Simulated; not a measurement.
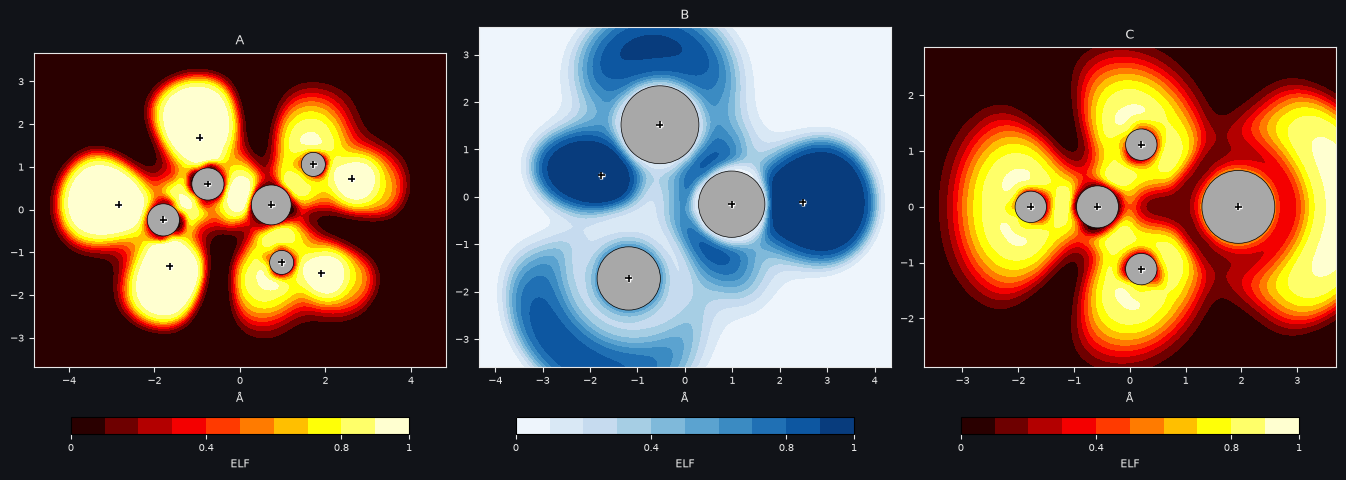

The ELF of 3 systems, each on a plane through atoms (crosses mark nuclei in the plane; grey discs cover the cores).

Theory: isolated molecule in a Gaussian basis; Kohn-Sham density functional theory, functional PBE0.

System 1: CO3Sn (SMILES [O-][C]12[O][Sn]1=[O+]2), the molecular plane. Geometry: r2SCAN-D4/def2-SVP; core potentials replace the inner electrons of Sn.

```yaml
atoms:
  - { symbol: C, position_ang: [-0.1247, -0.5359, 0.4187] }
  - { symbol: O, position_ang: [-0.3195, -1.7140, 0.4671] }
  - { symbol: O, position_ang: [1.0679, 0.0510, 0.1107] }
  - { symbol: O, position_ang: [-1.0613, 0.4257, 0.6632] }
  - { symbol: Sn, position_ang: [0.2870, 1.9539, 0.3165] }
```

System 2: C2H5BO2, the molecular plane. Geometry: PBE0-D4/def2-SVP.

```xyz
10

C    -0.3081   -0.5842   -1.9311
C    -0.3114    0.4516   -1.0833
B    -0.1922    0.2799    0.4640
O    -0.0831   -0.9837    0.9739
O    -0.2031    1.4102    1.2321
H    -0.3916   -0.4582   -3.0162
H    -0.2202   -1.6118   -1.5620
H    -0.4010    1.4659   -1.4909
H    -0.0121   -1.0374    1.9306
H    -0.1275    1.2644    2.1795
```

System 3: GeH2InSi (SMILES [GeH]=[SiH][In]) (doublet), the molecular plane. Geometry: r2SCAN-D4/def2-SVP; core potentials replace the inner electrons of In.

```yaml
atoms:
  - { symbol: Ge, position_ang: [0.1190, 0.6024, -2.4310] }
  - { symbol: In, position_ang: [-1.3743, 0.5836, 0.5201] }
  - { symbol: Si, position_ang: [-0.4530, 2.4113, -1.2069] }
  - { symbol: H, position_ang: [-0.3183, 3.8724, -1.5110] }
  - { symbol: H, position_ang: [-0.4485, -0.4071, -1.2824] }
```

### Which map belongs to which system?

Panel A is system 2, C2H5BO2: the plane holds C, B, O and H. C–C (1.34 Å): the ELF peaks at about 0.95 between the atoms: a short, multiple covalent bond. Panel B is system 3, GeH2InSi: the plane holds Ge, In, Si and H. Si–Ge (2.26 Å): the ELF peaks at about 0.80 in the valence shell of Si, 1.0 Å from its nucleus, and is about 0.75 at the midpoint. Panel C is system 1, CO3Sn: the plane holds C, O and Sn. C–O (1.20 Å): the ELF peaks at about 0.85 between the atoms: a short, multiple covalent bond.

Run times: 3 timed runs behind this (inputs of 5 to 10 atoms) took 6.9 to 52 s of wall time each, on 1 to 2 threads of Arm Neoverse V1. Launch command of the longest: `dft run input.yaml --threads 1 --pin off --max-ram 2610MiB --events-out events.jsonl --progress --plain --runs-dir runs`. The hosts were shared, so the times are rough. The program was a development build.
